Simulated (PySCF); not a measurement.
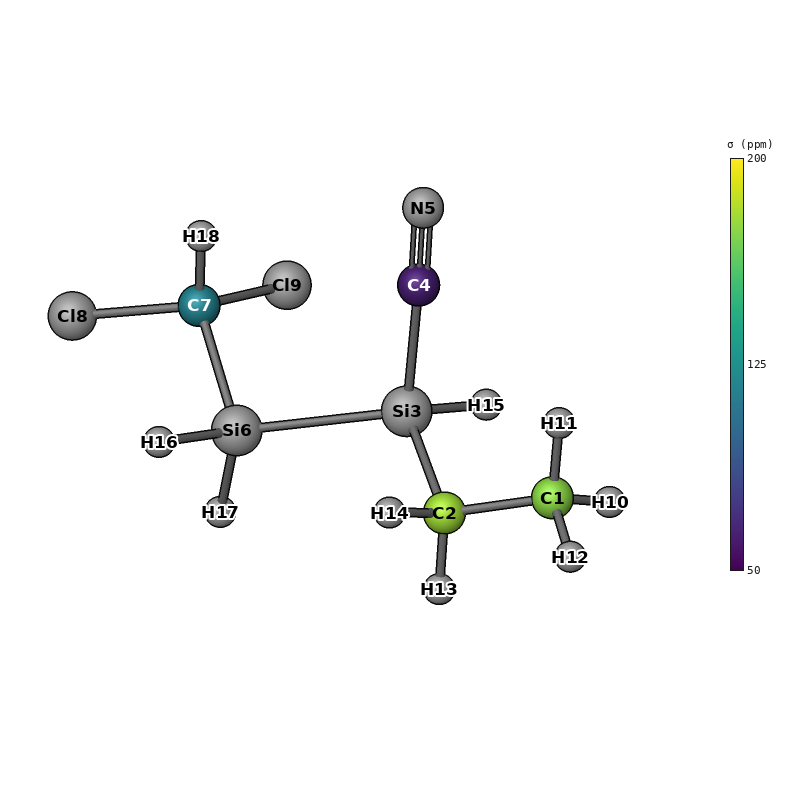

Atoms are coloured by their isotropic NMR shieldings (C only, the others grey). The computed structure is the end point of a GFN2-xTB optimisation. No frequency run is at hand to confirm it as a minimum. Method: GIAO PBE0/pcSseg-1 NMR shielding, non-relativistic, gas phase (PySCF 2.14.0).

Q: Which C atom is the most shielded (lowest chemical shift)?

A: C2 (178.5 ppm).

Q: Which C atom is the least shielded (highest chemical shift)?

A: C4 (63.5 ppm).

Q: How wide is the range of C shifts?

A: 115.0 ppm.

Give the isotropic NMR shieldings of the C atoms atom by atom.

| atom | σ (ppm) |
| --- | --- |
| C1 | 174.1 |
| C2 | 178.5 |
| C4 | 63.5 |
| C7 | 115.9 |

The geometry is semi-empirical. Around Si such bond lengths and angles can be off by a tenth of an ångström or more and by several degrees, and values that hang on the shape move with them.

Run time: the PBE0/pcSseg-1 NMR shielding run behind this (18 atoms in its input) took 27 s of wall time on one thread of AMD EPYC 9R45, with a peak memory of 1.1 GiB. The host was shared, so the time is rough.
